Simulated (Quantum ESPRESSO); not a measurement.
# Band extrema and thermoelectric coefficients of InP (3C polytype, cell built by hand), part 4 of 5

How do electrons and holes move in InP (3C polytype, cell built by hand)? Find the band edges, their curvature and the transport coefficients against doping.

Quantum ESPRESSO 7.5; DFT PBEsol, scalar-relativistic, plane waves, GBRV ultrasoft pseudopotentials.

So far, gap on the ground-state mesh (eV): step 2 (a first look on a coarse mesh) 0.566; step 3 (relaxation) 0.597. The relaxed cell has a = 5.859 Å (conventional setting).

## 5. Bands over the whole zone

Transport needs the bands over the whole zone. They are solved at fixed density on 18×18×18 points, with empty bands.

nscf.in

```
 &control
  verbosity = 'high'
    calculation='nscf',
    prefix='x',
    outdir='./tmp',
    pseudo_dir='./pseudo',
 /
 &system
  nbnd = 17
    ibrav=0,
    nat=2,
    ntyp=2,
    ecutwfc=40.0,
    ecutrho=240.0,
    occupations='fixed',
 /
 &electrons
  diago_full_acc = .true.
  diago_thr_init = 1.0d-9
    conv_thr=1.0d-12,
    mixing_beta=0.7,
    electron_maxstep=100,
 /
ATOMIC_SPECIES
 In    114.8180  In.upf
 P      30.9738  P.upf
CELL_PARAMETERS angstrom
     0.000000000    2.929453459    2.929453459
     2.929453459    0.000000000    2.929453459
     2.929453459    2.929453459    0.000000000
ATOMIC_POSITIONS crystal
 In     0.000000000   0.000000000   0.000000000
 P      0.750000000   0.750000000   0.750000000
K_POINTS automatic
 18 18 18 0 0 0
```

On the command line:

```console
$ OMP_NUM_THREADS=1 mpirun -n 4 pw.x -nk 4 -in nscf.in > nscf.out
```

Log:

```text
[banner, memory and clock lines left out]
Program PWSCF v.7.5

     Atomic positions and unit cell read from directory:
     ./tmp/x.save/

     Message from routine setup:
     using ibrav=0 with symmetry is DISCOURAGED, use correct ibrav instead

     G-vector sticks info

     bravais-lattice index     =            0
     lattice parameter (alat)  =       7.8289  a.u.
     unit-cell volume          =     339.3020 (a.u.)^3
     number of atoms/cell      =            2
     number of atomic types    =            2
     number of electrons       =        18.00
     number of Kohn-Sham states=           17
     kinetic-energy cutoff     =      40.0000  Ry
     charge density cutoff     =     240.0000  Ry
     Exchange-correlation= SLA  PW   PSX  PSC
                           (   1   4  10   8   0   0   0)

     celldm(1)=   7.828895  celldm(2)=   0.000000  celldm(3)=   0.000000
     celldm(4)=   0.000000  celldm(5)=   0.000000  celldm(6)=   0.000000

     crystal axes: (cart. coord. in units of alat)
               a(1) = (   0.000000   0.707107   0.707107 )
               a(2) = (   0.707107   0.000000   0.707107 )
               a(3) = (   0.707107   0.707107   0.000000 )

     reciprocal axes: (cart. coord. in units 2 pi/alat)
               b(1) = ( -0.707107  0.707107  0.707107 )
               b(2) = (  0.707107 -0.707107  0.707107 )
               b(3) = (  0.707107  0.707107 -0.707107 )

     PseudoPot. # 1 for In read from file:
     ./pseudo/In.upf
     Pseudo is Ultrasoft + core correction, Zval = 13.0
     Using radial grid of  889 points,  6 beta functions with:
                l(1) =   0
                l(2) =   0
                l(3) =   1
                l(4) =   1
                l(5) =   2
                l(6) =   2
     Q(r) pseudized with  6 coefficients,  rinner =    1.400   1.400   1.400
                                                       1.400   1.400

     PseudoPot. # 2 for P  read from file:
     ./pseudo/P.upf
     Pseudo is Ultrasoft + core correction, Zval =  5.0
     Using radial grid of  903 points,  6 beta functions with:
                l(1) =   0
                l(2) =   0
                l(3) =   1
                l(4) =   1
                l(5) =   2
                l(6) =   2
     Q(r) pseudized with  8 coefficients,  rinner =    1.300   1.300   1.300
                                                       1.300   1.300

     atomic species   valence    mass     pseudopotential
     In               13.00   114.81800     In( 1.00)
     P                 5.00    30.97380     P ( 1.00)

     24 Sym. Ops. (no inversion) found

   Cartesian axes

     site n.     atom                  positions (alat units)
         1        In     tau(   1) = (   0.0000000   0.0000000   0.0000000  )
         2        P      tau(   2) = (   1.0606602   1.0606602   1.0606602  )

   Crystallographic axes

     site n.     atom                  positions (cryst. coord.)
         1        In     tau(   1) = (  0.0000000  0.0000000  0.0000000  )
         2        P      tau(   2) = (  0.7500000  0.7500000  0.7500000  )

     number of k points=   195
                       cart. coord. in units 2pi/alat
        k(    1) = (   0.0000000   0.0000000   0.0000000), wk =   0.0003429
        k(    2) = (   0.0392837   0.0392837  -0.0392837), wk =   0.0027435
        k(    3) = (   0.0785674   0.0785674  -0.0785674), wk =   0.0027435
        k(    4) = (   0.1178511   0.1178511  -0.1178511), wk =   0.0027435
        k(    5) = (   0.1571348   0.1571348  -0.1571348), wk =   0.0027435
        k(    6) = (   0.1964186   0.1964186  -0.1964186), wk =   0.0027435
        [...]

                       cryst. coord.
        k(    1) = (   0.0000000   0.0000000   0.0000000), wk =   0.0003429
        k(    2) = (  -0.0000000  -0.0000000   0.0555556), wk =   0.0027435
        k(    3) = (  -0.0000000  -0.0000000   0.1111111), wk =   0.0027435
        k(    4) = (   0.0000000   0.0000000   0.1666667), wk =   0.0027435
        k(    5) = (  -0.0000000  -0.0000000   0.2222222), wk =   0.0027435
        k(    6) = (  -0.0000000  -0.0000000   0.2777778), wk =   0.0027435
        [...]

     Dense  grid:    21331 G-vectors     FFT dimensions: (  40,  40,  40)

     Smooth grid:    11575 G-vectors     FFT dimensions: (  32,  32,  32)

     Dynamical RAM for                 wfc:       0.38 MB

     Dynamical RAM for     wfc (w. buffer):       0.38 MB

     Dynamical RAM for           str. fact:       0.65 MB

     Dynamical RAM for           local pot:       0.00 MB

     Dynamical RAM for          nlocal pot:       0.80 MB

     Dynamical RAM for                qrad:       2.49 MB

     Dynamical RAM for          rho,v,vnew:       2.44 MB

     Dynamical RAM for           G-vectors:       1.31 MB

     Dynamical RAM for          h,s,v(r/c):       0.05 MB

     Dynamical RAM for          <psi|beta>:       0.01 MB

     Dynamical RAM for                 psi:       0.75 MB

     Dynamical RAM for                hpsi:       0.75 MB

     Dynamical RAM for                spsi:       0.75 MB

     Dynamical RAM for      wfcinit/wfcrot:       0.76 MB

     Dynamical RAM for           addusdens:      15.46 MB

     The potential is recalculated from file :
     ./tmp/x.save/charge-density

     Starting wfcs are   13 randomized atomic wfcs +    4 random wfcs

     Band Structure Calculation
     Davidson diagonalization with overlap

     Computing kpt #:     1  of    49 on this pool

     Computing kpt #:     2  of    49 on this pool

     Computing kpt #:     3  of    49 on this pool

     Computing kpt #:     4  of    49 on this pool

     Computing kpt #:     5  of    49 on this pool

     Computing kpt #:     6  of    49 on this pool

     Computing kpt #:     7  of    49 on this pool

     Computing kpt #:     8  of    49 on this pool

     Computing kpt #:     9  of    49 on this pool

     Computing kpt #:    10  of    49 on this pool

     Computing kpt #:    11  of    49 on this pool

     Computing kpt #:    12  of    49 on this pool

     Computing kpt #:    13  of    49 on this pool

     Computing kpt #:    14  of    49 on this pool

     Computing kpt #:    15  of    49 on this pool

     Computing kpt #:    16  of    49 on this pool

[...]
Computing kpt #:    42  of    49 on this pool

     Computing kpt #:    43  of    49 on this pool

     Computing kpt #:    44  of    49 on this pool

     Computing kpt #:    45  of    49 on this pool

     Computing kpt #:    46  of    49 on this pool

     Computing kpt #:    47  of    49 on this pool

     Computing kpt #:    48  of    49 on this pool

     Computing kpt #:    49  of    49 on this pool

     ethr =  1.00E-09,  avg # of iterations = 45.9

     End of band structure calculation

          k = 0.0000 0.0000 0.0000 (  1459 PWs)   bands (ev):

    -7.2615  -7.2615  -7.2615  -7.1069  -7.1069  -4.6644   6.9029   6.9029
     6.9029   7.5001  10.9016  10.9016  10.9016  15.2424  16.3008  16.3008
    17.9319

          k = 0.0393 0.0393-0.0393 (  1447 PWs)   bands (ev):

    -7.2654  -7.2599  -7.2599  -7.1067  -7.1067  -4.6282   6.3574   6.8613
     6.8613   7.9325  10.9051  10.9641  10.9641  15.4426  16.0891  16.0891
    17.7431

          k = 0.0786 0.0786-0.0786 (  1441 PWs)   bands (ev):

    -7.2770  -7.2553  -7.2553  -7.1065  -7.1065  -4.5210   5.5383   6.7480
     6.7480   8.3874  10.9930  11.1307  11.1307  15.7209  15.7209  15.9206
    17.4376

          k = 0.1179 0.1179-0.1179 (  1432 PWs)   bands (ev):

    -7.2942  -7.2487  -7.2487  -7.1060  -7.1060  -4.3470   4.6782   6.5903
     6.5903   8.6075  11.2922  11.3467  11.3467  15.4421  15.4421  16.1734
    17.6246

     [... levels at further points cut ...]
          k =-0.7071 0.3143-0.0000 (  1444 PWs)   bands (ev):

    -7.4174  -7.1991  -7.1640  -7.1291  -7.0905  -2.1593   1.2205   3.9114
     3.9394  10.9012  11.0993  12.5835  13.1129  16.9845  18.0876  18.7853
    18.8297

     highest occupied, lowest unoccupied level (ev):     6.9029    7.5001

     XML data file, pseudopotentials, collected wavefunctions
```

Elapsed: 35 s, on 4 MPI ranks of Intel Xeon at 2.50GHz (Skylake/Cascade Lake), shared host; peak memory 0.08 GiB; 2.3 min of CPU time.

Numbers from this step:

| Item | Value |
| --- | --- |
| gap on the band mesh | 0.5971 eV |

## 6. Bands along a path

The levels are followed along a path through the zone.

A path through the symmetry points, for the eye.

bands.in, as its differences from nscf.in of step 5:

```diff
@@ -2,3 +2,3 @@
   verbosity = 'high'
-    calculation='nscf',
+    calculation='bands',
     prefix='x',
@@ -33,3 +33,12 @@
  P      0.750000000   0.750000000   0.750000000
-K_POINTS automatic
- 18 18 18 0 0 0
+K_POINTS crystal
+ 50
+   0.000000000  0.000000000  0.000000000 1
+  -0.062500000 -0.062500000  0.000000000 1
+  -0.125000000 -0.125000000  0.000000000 1
+  -0.187500000 -0.187500000  0.000000000 1
+  -0.250000000 -0.250000000  0.000000000 1
+  -0.312500000 -0.312500000  0.000000000 1
+  -0.375000000 -0.375000000  0.000000000 1
+  -0.437500000 -0.437500000  0.000000000 1
+      [... 42 more points cut here ...]
```

On the command line:

```console
$ OMP_NUM_THREADS=1 mpirun -n 4 pw.x -nk 4 -in bands.in > bands.out
```

Log:

```text
[banner, memory and clock lines left out]
Program PWSCF v.7.5

     Atomic positions and unit cell read from directory:
     ./tmp/x.save/

     Message from routine setup:
     using ibrav=0 with symmetry is DISCOURAGED, use correct ibrav instead

     G-vector sticks info

     bravais-lattice index     =            0
     lattice parameter (alat)  =       7.8289  a.u.
     unit-cell volume          =     339.3020 (a.u.)^3
     number of atoms/cell      =            2
     number of atomic types    =            2
     number of electrons       =        18.00
     number of Kohn-Sham states=           17
     kinetic-energy cutoff     =      40.0000  Ry
     charge density cutoff     =     240.0000  Ry
     Exchange-correlation= SLA  PW   PSX  PSC
                           (   1   4  10   8   0   0   0)

     celldm(1)=   7.828895  celldm(2)=   0.000000  celldm(3)=   0.000000
     celldm(4)=   0.000000  celldm(5)=   0.000000  celldm(6)=   0.000000

     crystal axes: (cart. coord. in units of alat)
               a(1) = (   0.000000   0.707107   0.707107 )
               a(2) = (   0.707107   0.000000   0.707107 )
               a(3) = (   0.707107   0.707107   0.000000 )

     reciprocal axes: (cart. coord. in units 2 pi/alat)
               b(1) = ( -0.707107  0.707107  0.707107 )
               b(2) = (  0.707107 -0.707107  0.707107 )
               b(3) = (  0.707107  0.707107 -0.707107 )

     PseudoPot. # 1 for In read from file:
     ./pseudo/In.upf
     Pseudo is Ultrasoft + core correction, Zval = 13.0
     Using radial grid of  889 points,  6 beta functions with:
                l(1) =   0
                l(2) =   0
                l(3) =   1
                l(4) =   1
                l(5) =   2
                l(6) =   2
     Q(r) pseudized with  6 coefficients,  rinner =    1.400   1.400   1.400
                                                       1.400   1.400

     PseudoPot. # 2 for P  read from file:
     ./pseudo/P.upf
     Pseudo is Ultrasoft + core correction, Zval =  5.0
     Using radial grid of  903 points,  6 beta functions with:
                l(1) =   0
                l(2) =   0
                l(3) =   1
                l(4) =   1
                l(5) =   2
                l(6) =   2
     Q(r) pseudized with  8 coefficients,  rinner =    1.300   1.300   1.300
                                                       1.300   1.300

     atomic species   valence    mass     pseudopotential
     In               13.00   114.81800     In( 1.00)
     P                 5.00    30.97380     P ( 1.00)

     24 Sym. Ops. (no inversion) found

   Cartesian axes

     site n.     atom                  positions (alat units)
         1        In     tau(   1) = (   0.0000000   0.0000000   0.0000000  )
         2        P      tau(   2) = (   1.0606602   1.0606602   1.0606602  )

   Crystallographic axes

     site n.     atom                  positions (cryst. coord.)
         1        In     tau(   1) = (  0.0000000  0.0000000  0.0000000  )
         2        P      tau(   2) = (  0.7500000  0.7500000  0.7500000  )

     number of k points=    50
                       cart. coord. in units 2pi/alat
        k(    1) = (   0.0000000   0.0000000   0.0000000), wk =   0.0400000
        k(    2) = (   0.0000000   0.0000000  -0.0883883), wk =   0.0400000
        k(    3) = (   0.0000000   0.0000000  -0.1767767), wk =   0.0400000
        k(    4) = (   0.0000000   0.0000000  -0.2651650), wk =   0.0400000
        k(    5) = (   0.0000000   0.0000000  -0.3535534), wk =   0.0400000
        k(    6) = (  -0.0000000  -0.0000000  -0.4419417), wk =   0.0400000
        [...]

                       cryst. coord.
        k(    1) = (   0.0000000   0.0000000   0.0000000), wk =   0.0400000
        k(    2) = (  -0.0625000  -0.0625000   0.0000000), wk =   0.0400000
        k(    3) = (  -0.1250000  -0.1250000   0.0000000), wk =   0.0400000
        k(    4) = (  -0.1875000  -0.1875000   0.0000000), wk =   0.0400000
        k(    5) = (  -0.2500000  -0.2500000   0.0000000), wk =   0.0400000
        k(    6) = (  -0.3125000  -0.3125000  -0.0000000), wk =   0.0400000
        [...]

     Dense  grid:    21331 G-vectors     FFT dimensions: (  40,  40,  40)

     Smooth grid:    11575 G-vectors     FFT dimensions: (  32,  32,  32)

     Dynamical RAM for                 wfc:       0.38 MB

     Dynamical RAM for     wfc (w. buffer):       0.38 MB

     Dynamical RAM for           str. fact:       0.65 MB

     Dynamical RAM for           local pot:       0.00 MB

     Dynamical RAM for          nlocal pot:       0.80 MB

     Dynamical RAM for                qrad:       2.49 MB

     Dynamical RAM for          rho,v,vnew:       2.44 MB

     Dynamical RAM for           G-vectors:       1.31 MB

     Dynamical RAM for          h,s,v(r/c):       0.05 MB

     Dynamical RAM for          <psi|beta>:       0.01 MB

     Dynamical RAM for                 psi:       0.75 MB

     Dynamical RAM for                hpsi:       0.75 MB

     Dynamical RAM for                spsi:       0.75 MB

     Dynamical RAM for      wfcinit/wfcrot:       0.76 MB

     Dynamical RAM for           addusdens:      15.46 MB

     The potential is recalculated from file :
     ./tmp/x.save/charge-density

     Starting wfcs are   13 randomized atomic wfcs +    4 random wfcs

     Band Structure Calculation
     Davidson diagonalization with overlap

     Computing kpt #:     1  of    13 on this pool

     Computing kpt #:     2  of    13 on this pool

     Computing kpt #:     3  of    13 on this pool

     Computing kpt #:     4  of    13 on this pool

     Computing kpt #:     5  of    13 on this pool

     Computing kpt #:     6  of    13 on this pool

     Computing kpt #:     7  of    13 on this pool

     Computing kpt #:     8  of    13 on this pool

     Computing kpt #:     9  of    13 on this pool

     Computing kpt #:    10  of    13 on this pool

     Computing kpt #:    11  of    13 on this pool

     Computing kpt #:    12  of    13 on this pool

     Computing kpt #:    13  of    13 on this pool

     ethr =  1.00E-09,  avg # of iterations = 43.8

     End of band structure calculation

          k = 0.0000 0.0000 0.0000 (  1459 PWs)   bands (ev):

    -7.2615  -7.2615  -7.2615  -7.1069  -7.1069  -4.6644   6.9029   6.9029
     6.9029   7.5001  10.9016  10.9016  10.9016  15.2424  16.3008  16.3008
    17.9319

          k = 0.0000 0.0000-0.0884 (  1443 PWs)   bands (ev):

    -7.2704  -7.2574  -7.2574  -7.1082  -7.1055  -4.6034   6.2228   6.7498
     6.7498   8.1714  10.7004  11.1067  11.1067  15.5382  15.6842  16.3348
    18.0646

          k = 0.0000 0.0000-0.1768 (  1439 PWs)   bands (ev):

    -7.2950  -7.2464  -7.2464  -7.1126  -7.1017  -4.4240   5.3209   6.3733
     6.3733   9.0125  10.2414  11.6406  11.6406  14.6093  16.4353  16.4572
    18.4609

          k = 0.0000 0.0000-0.2652 (  1447 PWs)   bands (ev):

    -7.3290  -7.2297  -7.2297  -7.1209  -7.0960  -4.1354   4.4158   5.9127
     5.9127   9.6454   9.7639  12.3681  12.3681  13.8639  16.5972  17.6051
    19.1133

     [... levels at further points cut ...]
          k = 0.0000 0.0000-0.7071 (  1428 PWs)   bands (ev):

    -7.4496  -7.1593  -7.1552  -7.1552  -7.0706  -2.2401   1.0744   4.5380
     4.5380   8.5373   9.0696  15.9646  16.4052  16.4052  17.5485  18.5862
    18.5862

     XML data file, pseudopotentials, collected wavefunctions
```

The job ended after 11 s (4 MPI ranks; peak memory 0.08 GiB; 42 s of CPU time).

Electronic bands along the path, in eV, zero at the Fermi or highest occupied level of the dense run; v1 is the highest filled band, c1 the lowest empty one:

| point | v3 | v2 | v1 | c1 | c2 | c3 | c4 |
| --- | --- | --- | --- | --- | --- | --- | --- |
| Γ | 0.00 | 0.00 | 0.00 | 0.60 | 4.00 | 4.00 | 4.00 |
| X | -5.83 | -2.37 | -2.37 | 1.63 | 2.17 | 9.06 | 9.50 |
| U | -5.68 | -3.37 | -1.98 | 2.25 | 4.31 | 7.41 | 7.43 |
| jump to K | -5.68 | -3.37 | -1.98 | 2.25 | 4.31 | 7.41 | 7.43 |
| Γ | 0.00 | 0.00 | 0.00 | 0.60 | 4.00 | 4.00 | 4.00 |
| L | -5.81 | -0.99 | -0.99 | 1.39 | 4.73 | 4.73 | 6.94 |
| W | -5.68 | -3.01 | -2.98 | 4.20 | 4.32 | 5.46 | 6.07 |
| X | -5.83 | -2.37 | -2.37 | 1.63 | 2.17 | 9.06 | 9.50 |

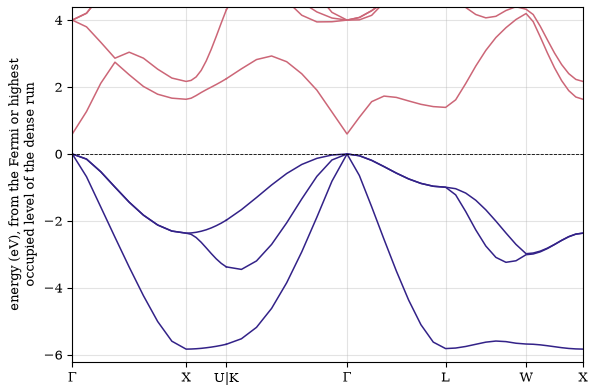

Electronic bands along the path; lines of filled and empty bands in two colours.

The path shows a direct gap of 0.60 eV (valence top at Γ, conduction bottom at Γ).

[end of part 4 of 5]

[Launcher and loader lines and one remark on files are left out of these logs.]

[Logs are printed without paths, hosts, clocks, repeated set-up lines and the standing remarks that a program may print on its own settings, such as how far it seeks lower states.]

[Hosts, paths, dates, database ids (printed as entryN), source tags and the programs' standing remarks are cut or masked in the printed files.]
